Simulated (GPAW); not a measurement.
# Where the electrons go in monolayer PtSeS

Monolayer PtSeS (PtS₂ with one face made of Se), with a = 3.660 Å in the plane. The map shows the electron density less that of free, spherical, neutral atoms set at the same places, in a plane through a Pt atom and its nearest S neighbour. It comes from a density by PBE in GPAW (a 600 eV cutoff and 8 × 8 × 1 k-points). The geometry is the one relaxed with PBE. Red marks more electrons than in the free atoms, blue fewer; grey discs hide the 0.65 Å about each nucleus in or near the plane. Values under −0.35 e/Å³, found near nuclei, share the last colour.

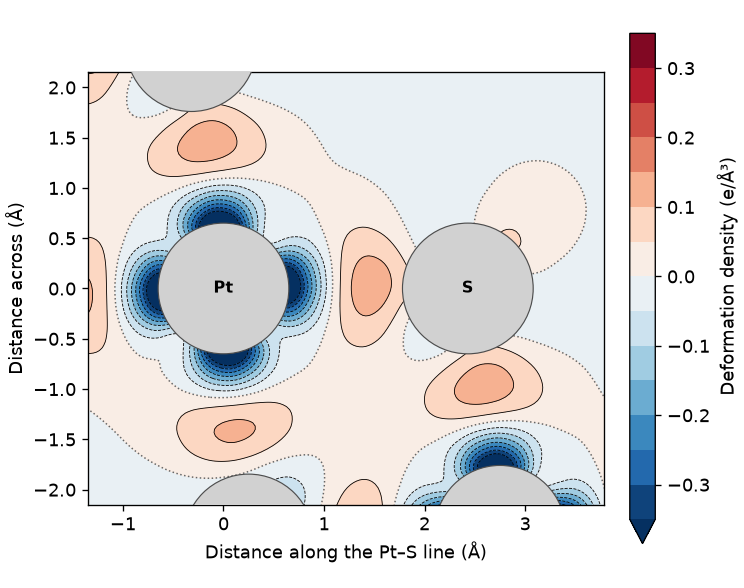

Pt and S are 2.43 Å apart. Along the line between them the deformation density peaks 0.97 Å from S, at 0.141 e/Å³; halfway it is 0.093 e/Å³. Such a ridge between two nuclei is what a covalent bond looks like: electrons are shared there. Counted over the region closer to an atom than to any other, the charges are S −0.12 e, Se −0.04 e and Pt +0.16 e (positive where electrons were lost). Charges counted in this way are much smaller than oxidation numbers.

Unless a measurement is named, the values are calculated.

The run (GPAW, SCF and density, PBE, PtSeS, 3 atoms, k-mesh 8×8×1, cutoff 600 eV) took 18 s on 4 MPI ranks of Arm Neoverse N1, shared host.
